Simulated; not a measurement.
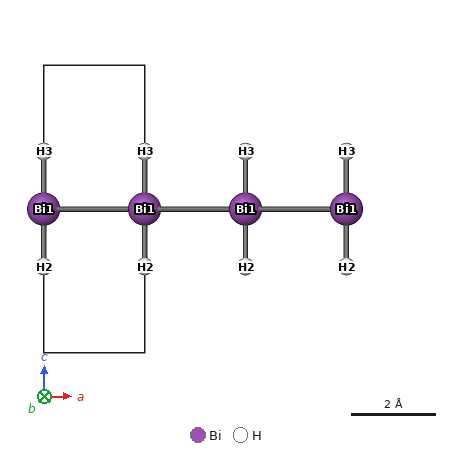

A crystal of BiH$_{2}$ (a generated structure, set up in P6/mmm) (coarse preliminary run), before the relaxation. The picture is a ball-and-stick view of the cell of the calculation, repeated 3 × 1 × 1 with one cell outlined, seen along the b axis.

The calculation used DFT PBE, scalar-relativistic, plane waves, PAW.

Input file:
```yaml
crystal:
  lattice:
    - [2.78774792, 0.0, 0.0]
    - [-1.39387396, 2.41426052, 0.0]
    - [0.0, 0.0, 6.88235449]
  atoms:
    - { symbol: Bi, position: [0.0, 0.0, 0.5] }
    - { symbol: H, position: [0.0, 0.0, 0.30000206] }
    - { symbol: H, position: [0.0, 0.0, 0.69999794] }
basis:
  ecutwfc: 420
kpoints:
  mp_grid: { grid: [6, 6, 4] }
hamiltonian:
  xc: pbe
scf:
  occupations: { method: gaussian, width: 0.1 }
  lower_state_search: "off"
output:
  forces: true
  stress: true
  eigenvalues: true
relax:
  adjacent_minimum: "off"
  f_tol: 0.04
  max_steps: 70
  cell: { stress_tol: 0.4 }
```

Command:
```bash
dft run input.yaml --threads 1 --pin off --max-ram 2048MiB --backend cpu --events-out ev --progress --plain --runs-dir out
```

Predict the outcome.

The largest moves relative to the cell, 1.99 Å, are those of H2 and H3. H2 goes along −c. Bi stays in place. The drawn cell changes as follows: a = b 2.788 → 3.349 Å (+20.1 %), c 6.882 → 7.876 Å (+14.4 %); the volume changes by +65.1 %. Some distances before and after: H2–H3 4.129 → 0.751 Å, Bi1–H2 1.376 → 3.562 Å, Bi1–Bi1 2.788 → 3.349 Å. New near contacts form: H2–H3 (4.13 → 0.75 Å). Near contacts open: Bi1–H2 (1.38 → 3.56 Å), Bi1–H3 (1.38 → 3.56 Å). The space group stays P6/mmm (No. 191). Over 25 accepted moves (27 points after the start) the energy falls by 3019 meV per atom. Largest force component: 12 eV/Å at the start, 0.032 eV/Å at the end. Pressure: 77.26 GPa at the start and 0.03 GPa at the end. The SCF was repeated twice at an unchanged geometry on a basis and grid sized afresh for the cell, which shifted the energy by 22.2 meV per atom at most.

Step by step:

| step | E − E(0), meV/atom | largest force component, eV/Å | pressure, GPa | volume, Å³/atom | note |
| --- | --- | --- | --- | --- | --- |
| 0 | 0.00 | 12.4692 | 77.26 | 15.440 |  |
| 1 | -1555.80 | 4.2041 | 32.35 | 17.566 |  |
| 2 | -1998.03 | 2.0799 | 14.93 | 19.933 |  |
| 3 | -2200.51 | 0.7953 | 4.76 | 22.377 |  |
| 4 | -2254.98 | 0.2477 | 0.78 | 22.595 |  |
| 5 | -2261.47 | 0.1037 | -0.51 | 22.780 |  |
| 6 | -2278.35 | 0.0832 | -1.47 | 22.042 |  |
| 7 | -2304.59 | 0.2280 | -1.57 | 21.042 |  |
| 8 | -2345.58 | 0.5255 | -0.99 | 19.841 |  |
| 9 | -2423.49 | 0.9164 | -1.52 | 18.992 |  |
| 10 | -2536.38 | 1.4782 | -1.47 | 18.091 |  |
| 11 | -2697.40 | 2.0221 | -0.14 | 17.176 |  |
| 12 | -2785.43 | 0.2203 | 3.67 | 16.586 |  |
| 13 | -2871.26 | 0.7759 | 0.94 | 17.334 |  |
| 14 | -2917.73 | 0.8609 | 0.09 | 18.127 |  |
| 15 | -2919.82 | 2.6676 | 2.83 | 18.831 |  |
| 16 | -2961.80 | 0.4259 | 0.74 | 19.181 |  |
| 17 | -2979.95 | 0.1983 | 0.86 | 19.995 |  |
| 18 | -2987.47 | 0.3338 | 0.34 | 21.227 |  |
| 19 | -2989.98 | 0.0085 | 0.17 | 21.771 |  |
| 20 | -2990.35 | 0.0408 | 0.05 | 22.313 |  |
| 21 | -2990.29 | 0.0011 | 0.00 | 22.469 |  |
| 22 | -3012.54 | 0.0383 | 1.22 | 22.469 | same geometry, new basis |
| 23 | -3016.58 | 0.1879 | -0.08 | 23.858 |  |
| 24 | -3017.09 | 0.2056 | 0.09 | 24.780 |  |
| 25 | -3017.30 | 0.0729 | 0.04 | 25.000 |  |
| 26 | -3017.08 | 0.0246 | 0.02 | 25.494 |  |
| 27 | -3019.37 | 0.0319 | 0.03 | 25.494 | same geometry, new basis |

The structure at the end:

```
Bi H
1.0
     3.34856    0.00000    0.00000
    -1.67428    2.89994    0.00000
     0.00000    0.00000    7.87628
Bi H
1 2
Direct
  0.00000 0.00000 0.50000
  0.00000 0.00000 0.04770
  0.00000 0.00000 0.95230
```

After the run, drawn alike:

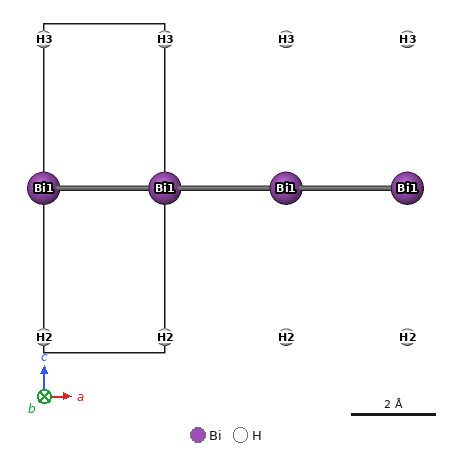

Limits of the set-up: the k-point mesh may be coarse for a cell with partly filled bands.

Cost: the PBE cell relaxation behind this (3 atoms in its input) took 16 s on one thread of AMD EPYC 9R14 (Zen 4), with a peak memory of 0.39 GiB. The host was shared, and the program was a development build.
